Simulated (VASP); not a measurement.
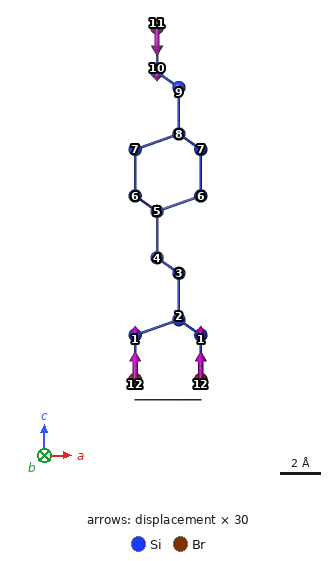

This is a relaxation of a slab of composition Si$_{5}$Br. The starting structure is drawn; purple arrows show the displacements, 30 times their true length.

Style: ball-and-stick. Shown: the 1 × 2 repeat of the cell, outlined in the plane, without the vacuum, along the b axis.

The run lets the atoms move in a fixed cell.

Method: Kohn-Sham DFT of a periodic cell, LDA, VASP PAW LDA potentials, recommended (VASP 6.6.1).

Input
```
  ALGO = Normal
  DIPOL = 0.5 0.5 0.500
  EDIFF = 1E-7
  EDIFFG = -0.01
  ENCUT = 520
  GGA = CA
  IBRION = 2
  IDIPOL = 3
  ISIF = 2
  ISMEAR = 0
  KPAR = 4
  LASPH = T
  LCHARG = F
  LDIPOL = T
  LREAL = F
  LWAVE = F
  NELM = 120
  NSW = 90
  PREC = Accurate
  SIGMA = 0.03
```

Run as
```bash
cat potpaw_LDA.64/Si/POTCAR potpaw_LDA.64/Br/POTCAR > POTCAR
mpirun -np 4 vasp_std > vasp.out
```

Question: What happened in the run?

Answer: The largest moves relative to the layer's centre, 0.049 Å, are those of Br11 and Br12. Br11 goes along the normal (−c). By element the largest moves are Br 0.049 Å, Si 0.016 Å. The lattice vectors keep their values. Near-neighbour distances that change, for instance: Si10–Br11 2.250 → 2.217 Å, Si1–Si2 2.340 → 2.333 Å. Over 15 geometry steps the energy falls by 20.5 meV per cell of the calculation. Largest force component: 0.49 eV/Å at the start, 0.0089 eV/Å at the end.

Timing: the LDA relaxation behind this (12 atoms in its input) took 5.3 min (wall time) on 4 MPI ranks of Intel Xeon 6975P-C (Granite Rapids). The host was shared with other jobs, which can slow a run.
